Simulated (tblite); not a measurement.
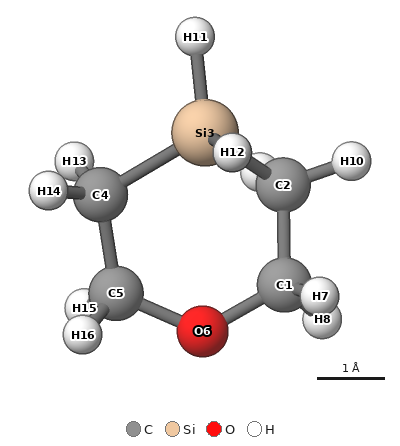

Figure 1. The input geometry (ball-and-stick view, seen at a tilt; atoms are numbered from 1 in the order of the input). Bond lengths as drawn: C–C 1.52 to 1.54 Å, C–H 1.09 to 1.10 Å, C–O 1.42 Å, C–Si 1.89 to 1.90 Å and H–Si 1.46 to 1.47 Å.

C₄H₁₀OSi: saddle-point search

The run: saddle-point search of C₄H₁₀OSi, SMILES C1C[SiH2]CCO1. Method and program: GFN2-xTB saddle search (eigenvector following) and harmonic vibrations, gas phase (tblite 0.8.0).

## The program's output
```
step      E/eV     max force
  0    -528.69594   0.0442
  1    -528.70078   0.0753
  2    -528.70867   0.1416
  3    -528.70417   0.0242
  4    -528.70929   0.0489
  5    -528.71547   0.0545
  6    -528.72275   0.0435
  7    -528.73428   0.0902
  8    -528.72726   0.0360
  9    -528.73402   0.0486
 10    -528.74137   0.0537
 11    -528.74929   0.0477
 12    -528.76104   0.0735
 13    -528.77360   0.0785
 14    -528.78671   0.0784
 15    -528.80013   0.0935
 16    -528.81428   0.0618
 17    -528.83341   0.1073
 18    -528.85256   0.0980
 19    -528.87387   0.1731
 20    -528.85738   0.1261
 21    -528.86673   0.0460
 22    -528.87889   0.0614
 23    -528.89104   0.0583
 24    -528.90772   0.0697
 25    -528.92424   0.0650
 26    -528.94507   0.0688
 27    -528.96472   0.1066
 28    -528.98386   0.1049
 29    -529.00031   0.1580
 30    -529.00542   0.2370
 31    -529.02172   0.0989
 32    -529.03091   0.0934
 33    -529.03381   0.0885
 34    -529.03488   0.1248
 35    -529.03467   0.0321
 36    -529.03477   0.0017
lowest wavenumbers (cm-1): -96.2 163.8 282.7 304.7 409.4 474.4
```

## Trajectory as extended XYZ (Å, eV, eV/Å), 7 of the 12 frames kept, from step=0 to step=36
```
16
Properties=species:S:1:pos:R:3:forces:R:3 step=0 energy=-528.69594
C     1.5419   -0.3894    0.3562   -0.0010  -0.0060   0.0140
C     1.1363    0.9280   -0.2917    0.0090  -0.0130   0.0080
Si   -0.5866    1.3735    0.3569    0.0000   0.0060   0.0000
C    -1.4940   -0.1586   -0.2982    0.0170  -0.0060  -0.0040
C    -0.6955   -1.4658   -0.1582    0.0030  -0.0140   0.0030
O     0.6525   -1.4888    0.2909   -0.0030  -0.0090   0.0410
H     1.7305   -0.2018    1.4251    0.0260   0.0240   0.0000
H     2.4799   -0.7563   -0.0844    0.0100   0.0090  -0.0010
H     1.1198    0.8189   -1.3772    0.0010   0.0020  -0.0030
H     1.9039    1.6615   -0.0500   -0.0100  -0.0010  -0.0160
H    -1.1111    2.5974   -0.2526   -0.0050   0.0000   0.0000
H    -0.6090    1.4661    1.8199    0.0120  -0.0010  -0.0060
H    -1.6919    0.0137   -1.3584   -0.0230  -0.0010   0.0200
H    -2.4638   -0.2926    0.1770   -0.0060   0.0030  -0.0050
H    -0.7101   -1.9938   -1.1240    0.0040   0.0200  -0.0230
H    -1.2027   -2.1120    0.5688   -0.0320  -0.0120  -0.0280
16
Properties=species:S:1:pos:R:3:forces:R:3 step=6 energy=-528.72275
C     1.5139   -0.3894    0.4079   -0.0010  -0.0070   0.0060
C     1.1595    0.9072   -0.3111    0.0040  -0.0030   0.0010
Si   -0.5630    1.3962    0.3019   -0.0010   0.0000  -0.0080
C    -1.5091   -0.1699   -0.2082   -0.0140  -0.0050   0.0050
C    -0.6722   -1.4634   -0.2387   -0.0040  -0.0010  -0.0120
O     0.6902   -1.5117    0.1725    0.0080   0.0100  -0.0080
H     1.5429   -0.1896    1.4928   -0.0190  -0.0050  -0.0060
H     2.5140   -0.7319    0.1103   -0.0070   0.0030   0.0210
H     1.1706    0.7469   -1.3897    0.0080  -0.0050   0.0020
H     1.9294    1.6418   -0.0822    0.0030  -0.0020   0.0010
H    -1.1000    2.5852   -0.3625    0.0030  -0.0040  -0.0150
H    -0.5531    1.5775    1.7585    0.0030   0.0140  -0.0100
H    -1.9012   -0.0047   -1.2140   -0.0170  -0.0090   0.0390
H    -2.3786   -0.3228    0.4301    0.0300  -0.0030   0.0170
H    -0.6838   -1.8585   -1.2655    0.0010   0.0190  -0.0070
H    -1.1594   -2.2128    0.3981    0.0060  -0.0040  -0.0240
16
Properties=species:S:1:pos:R:3:forces:R:3 step=13 energy=-528.77360
C     1.4817   -0.3986    0.4352   -0.0020  -0.0250   0.0090
C     1.1880    0.9019   -0.3081    0.0050  -0.0030   0.0070
Si   -0.5485    1.4161    0.2392   -0.0070   0.0010  -0.0120
C    -1.5088   -0.1871   -0.1218   -0.0280  -0.0090   0.0070
C    -0.6564   -1.4573   -0.3095   -0.0030  -0.0010  -0.0210
O     0.7250   -1.5176    0.0382    0.0100   0.0440  -0.0050
H     1.3685   -0.2254    1.5204   -0.0280  -0.0190  -0.0310
H     2.5154   -0.7213    0.2583   -0.0230   0.0030   0.0270
H     1.2457    0.7264   -1.3826    0.0160   0.0000   0.0080
H     1.9548    1.6312   -0.0540    0.0030  -0.0030   0.0100
H    -1.0884    2.5563   -0.5037    0.0050  -0.0120  -0.0260
H    -0.5409    1.7007    1.6811   -0.0020   0.0230  -0.0230
H    -2.0779   -0.0457   -1.0434   -0.0100  -0.0170   0.0760
H    -2.2489   -0.3602    0.6606    0.0620  -0.0020   0.0070
H    -0.6939   -1.7436   -1.3704   -0.0060   0.0240  -0.0030
H    -1.1156   -2.2759    0.2605    0.0080  -0.0030  -0.0290
16
Properties=species:S:1:pos:R:3:forces:R:3 step=19 energy=-528.87387
C     1.4302   -0.4326    0.4230   -0.0110  -0.0510  -0.0190
C     1.2447    0.9311   -0.2474    0.0130  -0.0050   0.0100
Si   -0.5384    1.4427    0.1305   -0.0060   0.0150  -0.0130
C    -1.4799   -0.2137   -0.0048   -0.0540   0.0050   0.0140
C    -0.6535   -1.4524   -0.3940    0.0540  -0.0320  -0.0280
O     0.7686   -1.4673   -0.2622   -0.0940   0.1400   0.0390
H     1.1203   -0.3817    1.4816   -0.0080  -0.0310  -0.0830
H     2.4805   -0.7414    0.3947   -0.0120  -0.0080   0.0070
H     1.4237    0.8134   -1.3179    0.0180   0.0170   0.0640
H     1.9836    1.6361    0.1322   -0.0350  -0.0390   0.0120
H    -1.0644    2.4627   -0.7810    0.0170  -0.0370  -0.0170
H    -0.6055    1.9138    1.5241   -0.0150   0.0180  -0.0490
H    -2.2750   -0.1196   -0.7480    0.0300  -0.0160   0.0930
H    -1.9844   -0.4058    0.9454    0.0710   0.0110  -0.0400
H    -0.8229   -1.6714   -1.4562   -0.0020   0.0080   0.0290
H    -1.0277   -2.3138    0.1799    0.0330   0.0060  -0.0200
16
Properties=species:S:1:pos:R:3:forces:R:3 step=22 energy=-528.87889
C     1.4278   -0.4337    0.4228   -0.0050  -0.0080  -0.0070
C     1.2455    0.9309   -0.2440    0.0080   0.0060   0.0090
Si   -0.5387    1.4433    0.1251   -0.0070   0.0050  -0.0120
C    -1.4790   -0.2143   -0.0004   -0.0200  -0.0050   0.0170
C    -0.6530   -1.4506   -0.3980   -0.0080   0.0040  -0.0090
O     0.7655   -1.4608   -0.2674   -0.0010   0.0190  -0.0220
H     1.1134   -0.3862    1.4781   -0.0140  -0.0210  -0.0150
H     2.4773   -0.7448    0.3978   -0.0050  -0.0070   0.0020
H     1.4293    0.8144   -1.3126    0.0220   0.0180   0.0240
H     1.9821    1.6344    0.1392   -0.0080  -0.0080   0.0280
H    -1.0617    2.4579   -0.7924    0.0100  -0.0250  -0.0310
H    -0.6098    1.9212    1.5152   -0.0160   0.0240  -0.0330
H    -2.2840   -0.1239   -0.7313    0.0050  -0.0120   0.0600
H    -1.9684   -0.4065    0.9561    0.0470   0.0010  -0.0020
H    -0.8231   -1.6652   -1.4601   -0.0170   0.0090   0.0000
H    -1.0233   -2.3159    0.1721    0.0080   0.0000  -0.0100
16
Properties=species:S:1:pos:R:3:forces:R:3 step=29 energy=-529.00031
C     1.3950   -0.4899    0.3748    0.0030   0.0070   0.0120
C     1.2802    0.9574   -0.1064   -0.0030   0.0270  -0.0030
Si   -0.5540    1.4495   -0.0195   -0.0370   0.0150   0.0050
C    -1.4333   -0.2367    0.1614   -0.0950  -0.0340   0.0380
C    -0.6839   -1.4124   -0.4782   -0.0830   0.0110   0.0070
O     0.7353   -1.3774   -0.4923    0.0300  -0.0350  -0.0600
H     1.0236   -0.5847    1.4043   -0.0040  -0.0120   0.0200
H     2.4384   -0.8211    0.3577   -0.0020  -0.0060  -0.0030
H     1.6523    0.9969   -1.1307    0.0130   0.0160   0.0200
H     1.9222    1.5981    0.4957   -0.0120  -0.0040   0.0230
H    -0.9928    2.1916   -1.2077    0.0240  -0.0570   0.0200
H    -0.8143    2.2243    1.2056   -0.0060  -0.0040  -0.0660
H    -2.4332   -0.2109   -0.2822    0.1240  -0.0130   0.0970
H    -1.5806   -0.4386    1.2290    0.0530   0.0180  -0.1430
H    -0.9684   -1.4982   -1.5351   -0.0040   0.0220   0.0620
H    -0.9864   -2.3478    0.0235   -0.0020   0.0490  -0.0280
16
Properties=species:S:1:pos:R:3:forces:R:3 step=36 energy=-529.03477
C     1.3821   -0.5126    0.3964    0.0000   0.0000   0.0000
C     1.2640    0.9408   -0.0713    0.0000   0.0000   0.0000
Si   -0.5771    1.4294   -0.0744    0.0000   0.0000   0.0000
C    -1.3934   -0.2542    0.2765    0.0000   0.0000   0.0000
C    -0.7044   -1.3468   -0.5350    0.0000   0.0000   0.0000
O     0.7127   -1.4318   -0.4315    0.0000   0.0000   0.0000
H     1.0395   -0.5982    1.4381    0.0000   0.0000   0.0000
H     2.4250   -0.8430    0.3586    0.0000   0.0000   0.0000
H     1.6965    1.0187   -1.0689    0.0000   0.0000   0.0010
H     1.8629    1.5681    0.5875   -0.0010  -0.0010  -0.0010
H    -0.9950    1.9454   -1.3818    0.0000   0.0000   0.0000
H    -0.8981    2.3760    0.9988    0.0000   0.0000   0.0000
H    -2.4504   -0.2675    0.0139    0.0000   0.0000   0.0000
H    -1.3343   -0.4937    1.3394    0.0000   0.0000   0.0000
H    -0.9337   -1.1973   -1.5993    0.0000   0.0000   0.0000
H    -1.0963   -2.3333   -0.2469    0.0000   0.0000   0.0000
```

This output came from the following input.

## Input file
```
{"job": {"xc": "GFN2-xTB", "basis": "xTB", "kind": "saddle"}, "charge": 0, "multiplicity": 1}
C      1.541898    -0.389363     0.356168
C      1.136336     0.927967    -0.291710
Si    -0.586579     1.373517     0.356859
C     -1.494019    -0.158608    -0.298163
C     -0.695526    -1.465838    -0.158239
O      0.652452    -1.488751     0.290869
H      1.730529    -0.201753     1.425075
H      2.479859    -0.756287    -0.084433
H      1.119827     0.818886    -1.377240
H      1.903855     1.661480    -0.049960
H     -1.111066     2.597389    -0.252610
H     -0.609050     1.466114     1.819892
H     -1.691931     0.013704    -1.358409
H     -2.463838    -0.292608     0.177007
H     -0.710069    -1.993844    -1.123950
H     -1.202677    -2.112005     0.568843
```

The first line tells a small driver script what to run in tblite; the rest is the geometry in Å.

Launch command:
```bash
OMP_NUM_THREADS=1 python <driver script> task.json out
```

## Results in brief

- outcome: converged
- total energy: −529.0348 eV
- point group: C1
- hardware: 1 CPU thread, shared host
- wall time: 7.1 s
- peak memory: 0.2 GiB

Hardware: one thread of AMD EPYC 7B13. The machine was shared with other jobs.
